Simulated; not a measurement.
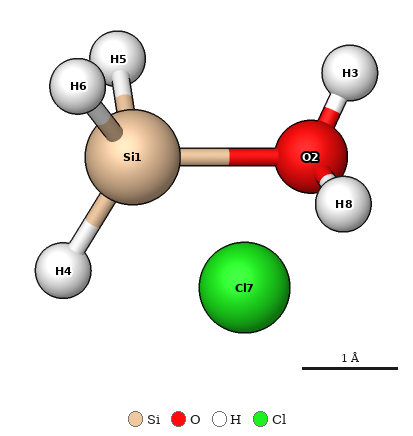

**Figure 1.** The structure as given in the input (ball-and-stick view, seen at an oblique angle; atoms are numbered from 1 in the order of the input). Bond lengths as drawn: H–O 0.98 to 1.04 Å, H–Si 1.49 to 1.53 Å and O–Si 1.94 Å.

SiH$_{5}$ClO: molecular dynamics (part 1 of 3)

- system: SiH$_{5}$ClO
- method: RKS PBE-D4/def2-SVP

It belongs to a series of runs on one base structure; here: dynamics from the highest image of the converged band. Figures and captions count atoms from 1; the log counts them from 0 in places.

### The program's output
```
Engine: dft, aarch64-unknown-linux-gnu
Functional definition: PBE
  parameter kappa = 0.804
  parameter beta = 0.06672455060314922
  exchange = pbe_x(kappa = kappa, mu = beta*pi^2/3)
  correlation = pbe_c(beta = beta)
824 factors; their error is unknown
mean field evaluation 1: about -22505.7198 eV, gradient 4.3e1 eV
mean field evaluation 2: about -22497.3239 eV, gradient 8.1e1 eV
mean field evaluation 4: about -22509.1638 eV, gradient 3.6e0 eV
mean field evaluation 8: about -22509.2030 eV, gradient 3.5e-2 eV
mean field evaluation 16: about -22509.1516 eV, gradient 4.9e-5 eV
mean field -22509.15155899 eV, -827.1960625421 hartree, gradient 4.9e-5 eV, S^2 0.000000; 0 other end points of the search recorded, 0 dependent functions left out
the calculation of the forces begins
reference -22509.15158900 eV, -827.1960636450 hartree; 22, 22 occupied and 53, 53 virtual orbitals, 824 factors
md step     0: t =     0.00 fs  T =   100.0 K  F+E_penalty+E_count = -22509.29199442 eV  E_kin = 0.077556 eV  conserved = -22509.21443842 eV  (24 SCF iters)
these checks for a lower state are left out or cut short: starts, cluster_reference, orbital_swaps, neighbouring_geometries, increment
824 factors; their error is unknown
mean field -22509.14827115 eV, -827.1959417160 hartree, gradient 1.5e-5 eV, S^2 0.000000; 0 other end points of the search recorded, 0 dependent functions left out
the calculation of the forces begins
reference -22509.14830122 eV, -827.1959428213 hartree; 22, 22 occupied and 53, 53 virtual orbitals, 824 factors
md step     1: t =     0.50 fs  T =    95.9 K  F+E_penalty+E_count = -22509.28870259 eV  E_kin = 0.074384 eV  conserved = -22509.21431872 eV  (28 SCF iters)
[... from here on the SCF iterations and repeated set-up lines of each step are left out, up to the last step ...]
md step     2: t =     1.00 fs  T =    85.5 K  F+E_penalty+E_count = -22509.28039515 eV  E_kin = 0.066300 eV  conserved = -22509.21409541 eV  (28 SCF iters)
md step     3: t =     1.50 fs  T =    73.0 K  F+E_penalty+E_count = -22509.27046221 eV  E_kin = 0.056595 eV  conserved = -22509.21386676 eV  (28 SCF iters)
md step     4: t =     2.00 fs  T =    62.9 K  F+E_penalty+E_count = -22509.26246210 eV  E_kin = 0.048755 eV  conserved = -22509.21370759 eV  (28 SCF iters)
md step     5: t =     2.50 fs  T =    58.3 K  F+E_penalty+E_count = -22509.25890307 eV  E_kin = 0.045243 eV  conserved = -22509.21366013 eV  (28 SCF iters)
md step     6: t =     3.00 fs  T =    60.3 K  F+E_penalty+E_count = -22509.26053767 eV  E_kin = 0.046803 eV  conserved = -22509.21373512 eV  (28 SCF iters)
md step     7: t =     3.50 fs  T =    67.4 K  F+E_penalty+E_count = -22509.26618004 eV  E_kin = 0.052267 eV  conserved = -22509.21391352 eV  (28 SCF iters)
md step     8: t =     4.00 fs  T =    75.9 K  F+E_penalty+E_count = -22509.27303312 eV  E_kin = 0.058890 eV  conserved = -22509.21414342 eV  (28 SCF iters)
md step     9: t =     4.50 fs  T =    81.5 K  F+E_penalty+E_count = -22509.27755115 eV  E_kin = 0.063211 eV  conserved = -22509.21434064 eV  (28 SCF iters)
md step    10: t =     5.00 fs  T =    80.4 K  F+E_penalty+E_count = -22509.27679086 eV  E_kin = 0.062385 eV  conserved = -22509.21440623 eV  (28 SCF iters)
md step    11: t =     5.50 fs  T =    71.8 K  F+E_penalty+E_count = -22509.26992381 eV  E_kin = 0.055648 eV  conserved = -22509.21427568 eV  (28 SCF iters)
md step    12: t =     6.00 fs  T =    58.2 K  F+E_penalty+E_count = -22509.25914178 eV  E_kin = 0.045158 eV  conserved = -22509.21398408 eV  (28 SCF iters)
md step    13: t =     6.50 fs  T =    45.6 K  F+E_penalty+E_count = -22509.24901992 eV  E_kin = 0.035334 eV  conserved = -22509.21368640 eV  (28 SCF iters)
md step    14: t =     7.00 fs  T =    39.4 K  F+E_penalty+E_count = -22509.24412509 eV  E_kin = 0.030551 eV  conserved = -22509.21357398 eV  (28 SCF iters)
md step    15: t =     7.50 fs  T =    41.8 K  F+E_penalty+E_count = -22509.24616741 eV  E_kin = 0.032443 eV  conserved = -22509.21372470 eV  (28 SCF iters)
md step    16: t =     8.00 fs  T =    50.1 K  F+E_penalty+E_count = -22509.25285400 eV  E_kin = 0.038819 eV  conserved = -22509.21403481 eV  (27 SCF iters)
md step    17: t =     8.50 fs  T =    58.2 K  F+E_penalty+E_count = -22509.25941716 eV  E_kin = 0.045109 eV  conserved = -22509.21430783 eV  (25 SCF iters)
md step    18: t =     9.00 fs  T =    60.8 K  F+E_penalty+E_count = -22509.26155076 eV  E_kin = 0.047148 eV  conserved = -22509.21440310 eV  (28 SCF iters)
md step    19: t =     9.50 fs  T =    55.8 K  F+E_penalty+E_count = -22509.25759809 eV  E_kin = 0.043294 eV  conserved = -22509.21430443 eV  (28 SCF iters)
md step    20: t =    10.00 fs  T =    44.9 K  F+E_penalty+E_count = -22509.24890582 eV  E_kin = 0.034818 eV  conserved = -22509.21408759 eV  (28 SCF iters)
md step    21: t =    10.50 fs  T =    32.1 K  F+E_penalty+E_count = -22509.23873414 eV  E_kin = 0.024880 eV  conserved = -22509.21385417 eV  (28 SCF iters)
md step    22: t =    11.00 fs  T =    21.9 K  F+E_penalty+E_count = -22509.23069098 eV  E_kin = 0.017005 eV  conserved = -22509.21368603 eV  (28 SCF iters)
md step    23: t =    11.50 fs  T =    17.8 K  F+E_penalty+E_count = -22509.22741352 eV  E_kin = 0.013783 eV  conserved = -22509.21363044 eV  (21 SCF iters)
md step    24: t =    12.00 fs  T =    20.7 K  F+E_penalty+E_count = -22509.22977957 eV  E_kin = 0.016079 eV  conserved = -22509.21370101 eV  (21 SCF iters)
md step    25: t =    12.50 fs  T =    29.4 K  F+E_penalty+E_count = -22509.23667511 eV  E_kin = 0.022795 eV  conserved = -22509.21388007 eV  (28 SCF iters)
md step    26: t =    13.00 fs  T =    40.2 K  F+E_penalty+E_count = -22509.24529440 eV  E_kin = 0.031178 eV  conserved = -22509.21411690 eV  (28 SCF iters)
md step    27: t =    13.50 fs  T =    48.6 K  F+E_penalty+E_count = -22509.25198215 eV  E_kin = 0.037654 eV  conserved = -22509.21432800 eV  (28 SCF iters)
md step    28: t =    14.00 fs  T =    50.5 K  F+E_penalty+E_count = -22509.25357591 eV  E_kin = 0.039163 eV  conserved = -22509.21441322 eV  (28 SCF iters)
md step    29: t =    14.50 fs  T =    44.7 K  F+E_penalty+E_count = -22509.24894971 eV  E_kin = 0.034648 eV  conserved = -22509.21430143 eV  (28 SCF iters)
md step    30: t =    15.00 fs  T =    33.5 K  F+E_penalty+E_count = -22509.24002807 eV  E_kin = 0.026012 eV  conserved = -22509.21401613 eV  (28 SCF iters)
md step    31: t =    15.50 fs  T =    22.7 K  F+E_penalty+E_count = -22509.23131803 eV  E_kin = 0.017614 eV  conserved = -22509.21370407 eV  (28 SCF iters)
md step    32: t =    16.00 fs  T =    18.1 K  F+E_penalty+E_count = -22509.22762771 eV  E_kin = 0.014066 eV  conserved = -22509.21356172 eV  (21 SCF iters)
md step    33: t =    16.50 fs  T =    22.5 K  F+E_penalty+E_count = -22509.23112827 eV  E_kin = 0.017442 eV  conserved = -22509.21368593 eV  (21 SCF iters)
md step    34: t =    17.00 fs  T =    33.4 K  F+E_penalty+E_count = -22509.23992724 eV  E_kin = 0.025937 eV  conserved = -22509.21399033 eV  (28 SCF iters)
md step    35: t =    17.50 fs  T =    45.2 K  F+E_penalty+E_count = -22509.24933930 eV  E_kin = 0.035059 eV  conserved = -22509.21428064 eV  (28 SCF iters)
md step    36: t =    18.00 fs  T =    52.1 K  F+E_penalty+E_count = -22509.25478650 eV  E_kin = 0.040382 eV  conserved = -22509.21440460 eV  (25 SCF iters)
md step    37: t =    18.50 fs  T =    51.4 K  F+E_penalty+E_count = -22509.25415680 eV  E_kin = 0.039825 eV  conserved = -22509.21433176 eV  (28 SCF iters)
md step    38: t =    19.00 fs  T =    44.2 K  F+E_penalty+E_count = -22509.24837643 eV  E_kin = 0.034247 eV  conserved = -22509.21412955 eV  (28 SCF iters)
md step    39: t =    19.50 fs  T =    34.2 K  F+E_penalty+E_count = -22509.24045923 eV  E_kin = 0.026562 eV  conserved = -22509.21389725 eV  (28 SCF iters)
md step    40: t =    20.00 fs  T =    26.1 K  F+E_penalty+E_count = -22509.23398088 eV  E_kin = 0.020262 eV  conserved = -22509.21371913 eV  (28 SCF iters)
md step    41: t =    20.50 fs  T =    23.3 K  F+E_penalty+E_count = -22509.23172920 eV  E_kin = 0.018083 eV  conserved = -22509.21364645 eV  (21 SCF iters)
md step    42: t =    21.00 fs  T =    27.3 K  F+E_penalty+E_count = -22509.23485036 eV  E_kin = 0.021153 eV  conserved = -22509.21369779 eV  (21 SCF iters)
md step    43: t =    21.50 fs  T =    37.0 K  F+E_penalty+E_count = -22509.24253309 eV  E_kin = 0.028672 eV  conserved = -22509.21386098 eV  (28 SCF iters)
md step    44: t =    22.00 fs  T =    49.2 K  F+E_penalty+E_count = -22509.25221678 eV  E_kin = 0.038126 eV  conserved = -22509.21409110 eV  (28 SCF iters)
md step    45: t =    22.50 fs  T =    59.4 K  F+E_penalty+E_count = -22509.26034291 eV  E_kin = 0.046034 eV  conserved = -22509.21430913 eV  (28 SCF iters)
md step    46: t =    23.00 fs  T =    63.5 K  F+E_penalty+E_count = -22509.26363342 eV  E_kin = 0.049219 eV  conserved = -22509.21441444 eV  (28 SCF iters)
md step    47: t =    23.50 fs  T =    59.7 K  F+E_penalty+E_count = -22509.26064536 eV  E_kin = 0.046317 eV  conserved = -22509.21432816 eV  (28 SCF iters)
md step    48: t =    24.00 fs  T =    50.1 K  F+E_penalty+E_count = -22509.25291294 eV  E_kin = 0.038854 eV  conserved = -22509.21405874 eV  (28 SCF iters)
md step    49: t =    24.50 fs  T =    39.9 K  F+E_penalty+E_count = -22509.24470897 eV  E_kin = 0.030969 eV  conserved = -22509.21373965 eV  (28 SCF iters)
md step    50: t =    25.00 fs  T =    35.3 K  F+E_penalty+E_count = -22509.24095589 eV  E_kin = 0.027387 eV  conserved = -22509.21356890 eV  (28 SCF iters)
md step    51: t =    25.50 fs  T =    39.5 K  F+E_penalty+E_count = -22509.24425839 eV  E_kin = 0.030596 eV  conserved = -22509.21366206 eV  (28 SCF iters)
md step    52: t =    26.00 fs  T =    50.6 K  F+E_penalty+E_count = -22509.25319986 eV  E_kin = 0.039247 eV  conserved = -22509.21395327 eV  (28 SCF iters)
md step    53: t =    26.50 fs  T =    63.3 K  F+E_penalty+E_count = -22509.26330833 eV  E_kin = 0.049055 eV  conserved = -22509.21425370 eV  (28 SCF iters)
md step    54: t =    27.00 fs  T =    71.5 K  F+E_penalty+E_count = -22509.26986648 eV  E_kin = 0.055466 eV  conserved = -22509.21440090 eV  (28 SCF iters)
md step    55: t =    27.50 fs  T =    72.3 K  F+E_penalty+E_count = -22509.27041045 eV  E_kin = 0.056060 eV  conserved = -22509.21435089 eV  (25 SCF iters)
md step    56: t =    28.00 fs  T =    66.2 K  F+E_penalty+E_count = -22509.26550708 eV  E_kin = 0.051344 eV  conserved = -22509.21416282 eV  (28 SCF iters)
md step    57: t =    28.50 fs  T =    56.7 K  F+E_penalty+E_count = -22509.25793686 eV  E_kin = 0.044003 eV  conserved = -22509.21393432 eV  (28 SCF iters)
md step    58: t =    29.00 fs  T =    48.3 K  F+E_penalty+E_count = -22509.25120569 eV  E_kin = 0.037455 eV  conserved = -22509.21375096 eV  (28 SCF iters)
md step    59: t =    29.50 fs  T =    44.5 K  F+E_penalty+E_count = -22509.24817967 eV  E_kin = 0.034514 eV  conserved = -22509.21366610 eV  (28 SCF iters)
md step    60: t =    30.00 fs  T =    47.1 K  F+E_penalty+E_count = -22509.25019815 eV  E_kin = 0.036497 eV  conserved = -22509.21370069 eV  (22 SCF iters)
md step    61: t =    30.50 fs  T =    55.3 K  F+E_penalty+E_count = -22509.25671513 eV  E_kin = 0.042869 eV  conserved = -22509.21384631 eV  (28 SCF iters)
md step    62: t =    31.00 fs  T =    66.2 K  F+E_penalty+E_count = -22509.26544104 eV  E_kin = 0.051377 eV  conserved = -22509.21406450 eV  (28 SCF iters)
md step    63: t =    31.50 fs  T =    75.7 K  F+E_penalty+E_count = -22509.27298949 eV  E_kin = 0.058705 eV  conserved = -22509.21428444 eV  (28 SCF iters)
md step    64: t =    32.00 fs  T =    79.5 K  F+E_penalty+E_count = -22509.27602979 eV  E_kin = 0.061618 eV  conserved = -22509.21441138 eV  (28 SCF iters)
md step    65: t =    32.50 fs  T =    75.3 K  F+E_penalty+E_count = -22509.27276586 eV  E_kin = 0.058404 eV  conserved = -22509.21436143 eV  (28 SCF iters)
md step    66: t =    33.00 fs  T =    64.5 K  F+E_penalty+E_count = -22509.26417246 eV  E_kin = 0.050050 eV  conserved = -22509.21412228 eV  (28 SCF iters)
md step    67: t =    33.50 fs  T =    51.9 K  F+E_penalty+E_count = -22509.25407871 eV  E_kin = 0.040278 eV  conserved = -22509.21380037 eV  (28 SCF iters)
md step    68: t =    34.00 fs  T =    43.7 K  F+E_penalty+E_count = -22509.24747260 eV  E_kin = 0.033887 eV  conserved = -22509.21358541 eV  (28 SCF iters)
md step    69: t =    34.50 fs  T =    43.9 K  F+E_penalty+E_count = -22509.24763994 eV  E_kin = 0.034021 eV  conserved = -22509.21361864 eV  (29 SCF iters)
md step    70: t =    35.00 fs  T =    51.8 K  F+E_penalty+E_count = -22509.25407696 eV  E_kin = 0.040202 eV  conserved = -22509.21387485 eV  (28 SCF iters)
md step    71: t =    35.50 fs  T =    62.8 K  F+E_penalty+E_count = -22509.26285907 eV  E_kin = 0.048674 eV  conserved = -22509.21418493 eV  (28 SCF iters)
md step    72: t =    36.00 fs  T =    70.6 K  F+E_penalty+E_count = -22509.26914839 eV  E_kin = 0.054775 eV  conserved = -22509.21437340 eV  (28 SCF iters)
md step    73: t =    36.50 fs  T =    71.6 K  F+E_penalty+E_count = -22509.26986933 eV  E_kin = 0.055501 eV  conserved = -22509.21436837 eV  (28 SCF iters)
md step    74: t =    37.00 fs  T =    65.4 K  F+E_penalty+E_count = -22509.26489451 eV  E_kin = 0.050686 eV  conserved = -22509.21420872 eV  (25 SCF iters)
md step    75: t =    37.50 fs  T =    54.9 K  F+E_penalty+E_count = -22509.25654729 eV  E_kin = 0.042561 eV  conserved = -22509.21398586 eV  (28 SCF iters)
md step    76: t =    38.00 fs  T =    44.4 K  F+E_penalty+E_count = -22509.24822774 eV  E_kin = 0.034439 eV  conserved = -22509.21378860 eV  (29 SCF iters)
md step    77: t =    38.50 fs  T =    37.8 K  F+E_penalty+E_count = -22509.24301021 eV  E_kin = 0.029333 eV  conserved = -22509.21367680 eV  (28 SCF iters)
md step    78: t =    39.00 fs  T =    37.4 K  F+E_penalty+E_count = -22509.24265705 eV  E_kin = 0.028979 eV  conserved = -22509.21367822 eV  (21 SCF iters)
md step    79: t =    39.50 fs  T =    43.0 K  F+E_penalty+E_count = -22509.24714642 eV  E_kin = 0.033355 eV  conserved = -22509.21379175 eV  (28 SCF iters)
md step    80: t =    40.00 fs  T =    52.5 K  F+E_penalty+E_count = -22509.25468920 eV  E_kin = 0.040701 eV  conserved = -22509.21398779 eV  (29 SCF iters)
md step    81: t =    40.50 fs  T =    61.9 K  F+E_penalty+E_count = -22509.26222877 eV  E_kin = 0.048023 eV  conserved = -22509.21420590 eV  (29 SCF iters)
md step    82: t =    41.00 fs  T =    67.1 K  F+E_penalty+E_count = -22509.26643532 eV  E_kin = 0.052077 eV  conserved = -22509.21435853 eV  (28 SCF iters)
md step    83: t =    41.50 fs  T =    65.4 K  F+E_penalty+E_count = -22509.26508731 eV  E_kin = 0.050730 eV  conserved = -22509.21435736 eV  (28 SCF iters)
md step    84: t =    42.00 fs  T =    57.0 K  F+E_penalty+E_count = -22509.25839788 eV  E_kin = 0.044231 eV  conserved = -22509.21416711 eV  (28 SCF iters)
md step    85: t =    42.50 fs  T =    45.9 K  F+E_penalty+E_count = -22509.24946172 eV  E_kin = 0.035601 eV  conserved = -22509.21386038 eV  (28 SCF iters)
md step    86: t =    43.00 fs  T =    38.0 K  F+E_penalty+E_count = -22509.24305902 eV  E_kin = 0.029449 eV  conserved = -22509.21360962 eV  (28 SCF iters)
md step    87: t =    43.50 fs  T =    38.0 K  F+E_penalty+E_count = -22509.24302905 eV  E_kin = 0.029450 eV  conserved = -22509.21357899 eV  (21 SCF iters)
md step    88: t =    44.00 fs  T =    46.5 K  F+E_penalty+E_count = -22509.24983511 eV  E_kin = 0.036043 eV  conserved = -22509.21379192 eV  (28 SCF iters)
md step    89: t =    44.50 fs  T =    59.5 K  F+E_penalty+E_count = -22509.26022112 eV  E_kin = 0.046111 eV  conserved = -22509.21411022 eV  (29 SCF iters)
md step    90: t =    45.00 fs  T =    70.8 K  F+E_penalty+E_count = -22509.26925510 eV  E_kin = 0.054907 eV  conserved = -22509.21434835 eV  (28 SCF iters)
md step    91: t =    45.50 fs  T =    75.7 K  F+E_penalty+E_count = -22509.27312889 eV  E_kin = 0.058728 eV  conserved = -22509.21440110 eV  (28 SCF iters)
md step    92: t =    46.00 fs  T =    72.9 K  F+E_penalty+E_count = -22509.27083358 eV  E_kin = 0.056555 eV  conserved = -22509.21427872 eV  (28 SCF iters)
md step    93: t =    46.50 fs  T =    64.5 K  F+E_penalty+E_count = -22509.26410251 eV  E_kin = 0.050040 eV  conserved = -22509.21406234 eV  (25 SCF iters)
md step    94: t =    47.00 fs  T =    54.6 K  F+E_penalty+E_count = -22509.25621525 eV  E_kin = 0.042370 eV  conserved = -22509.21384525 eV  (28 SCF iters)
md step    95: t =    47.50 fs  T =    47.5 K  F+E_penalty+E_count = -22509.25054320 eV  E_kin = 0.036845 eV  conserved = -22509.21369808 eV  (28 SCF iters)
md step    96: t =    48.00 fs  T =    46.1 K  F+E_penalty+E_count = -22509.24940029 eV  E_kin = 0.035740 eV  conserved = -22509.21366019 eV  (28 SCF iters)
md step    97: t =    48.50 fs  T =    51.1 K  F+E_penalty+E_count = -22509.25338439 eV  E_kin = 0.039643 eV  conserved = -22509.21374097 eV  (28 SCF iters)
md step    98: t =    49.00 fs  T =    61.0 K  F+E_penalty+E_count = -22509.26121988 eV  E_kin = 0.047300 eV  conserved = -22509.21392032 eV  (29 SCF iters)
md step    99: t =    49.50 fs  T =    72.1 K  F+E_penalty+E_count = -22509.27010097 eV  E_kin = 0.055955 eV  conserved = -22509.21414570 eV  (28 SCF iters)
md step   100: t =    50.00 fs  T =    80.2 K  F+E_penalty+E_count = -22509.27656252 eV  E_kin = 0.062229 eV  conserved = -22509.21433324 eV  (28 SCF iters)
md step   101: t =    50.50 fs  T =    81.8 K  F+E_penalty+E_count = -22509.27782101 eV  E_kin = 0.063434 eV  conserved = -22509.21438668 eV  (28 SCF iters)
md step   102: t =    51.00 fs  T =    76.1 K  F+E_penalty+E_count = -22509.27323768 eV  E_kin = 0.058990 eV  conserved = -22509.21424788 eV  (28 SCF iters)
md step   103: t =    51.50 fs  T =    66.0 K  F+E_penalty+E_count = -22509.26512825 eV  E_kin = 0.051170 eV  conserved = -22509.21395819 eV  (28 SCF iters)
md step   104: t =    52.00 fs  T =    57.2 K  F+E_penalty+E_count = -22509.25803187 eV  E_kin = 0.044358 eV  conserved = -22509.21367394 eV  (28 SCF iters)
md step   105: t =    52.50 fs  T =    55.1 K  F+E_penalty+E_count = -22509.25630831 eV  E_kin = 0.042730 eV  conserved = -22509.21357841 eV  (28 SCF iters)
md step   106: t =    53.00 fs  T =    61.5 K  F+E_penalty+E_count = -22509.26140735 eV  E_kin = 0.047668 eV  conserved = -22509.21373924 eV  (28 SCF iters)
md step   107: t =    53.50 fs  T =    73.3 K  F+E_penalty+E_count = -22509.27087904 eV  E_kin = 0.056830 eV  conserved = -22509.21404871 eV  (28 SCF iters)
md step   108: t =    54.00 fs  T =    84.6 K  F+E_penalty+E_count = -22509.27996107 eV  E_kin = 0.065645 eV  conserved = -22509.21431564 eV  (28 SCF iters)
md step   109: t =    54.50 fs  T =    90.3 K  F+E_penalty+E_count = -22509.28443925 eV  E_kin = 0.070032 eV  conserved = -22509.21440732 eV  (28 SCF iters)
md step   110: t =    55.00 fs  T =    88.2 K  F+E_penalty+E_count = -22509.28272006 eV  E_kin = 0.068410 eV  conserved = -22509.21431051 eV  (28 SCF iters)
md step   111: t =    55.50 fs  T =    80.0 K  F+E_penalty+E_count = -22509.27613425 eV  E_kin = 0.062036 eV  conserved = -22509.21409874 eV  (25 SCF iters)
md step   112: t =    56.00 fs  T =    69.6 K  F+E_penalty+E_count = -22509.26787533 eV  E_kin = 0.054006 eV  conserved = -22509.21386958 eV  (28 SCF iters)
md step   113: t =    56.50 fs  T =    61.6 K  F+E_penalty+E_count = -22509.26149398 eV  E_kin = 0.047792 eV  conserved = -22509.21370182 eV  (28 SCF iters)
md step   114: t =    57.00 fs  T =    59.3 K  F+E_penalty+E_count = -22509.25962592 eV  E_kin = 0.045984 eV  conserved = -22509.21364203 eV  (27 SCF iters)
md step   115: t =    57.50 fs  T =    63.8 K  F+E_penalty+E_count = -22509.26321539 eV  E_kin = 0.049510 eV  conserved = -22509.21370522 eV  (28 SCF iters)
```

Cost: the PBE-D4/def2-SVP dynamics run behind this (8 atoms in its input) took 9.7 min of wall time on one thread of Arm Neoverse N1, with a peak memory of 0.13 GiB. The command was `dft run input.yaml --threads 1 --pin off --max-ram 2048MiB --backend cpu --events-out ev --progress --plain --runs-dir out`. The host was shared, and the program was a development build.
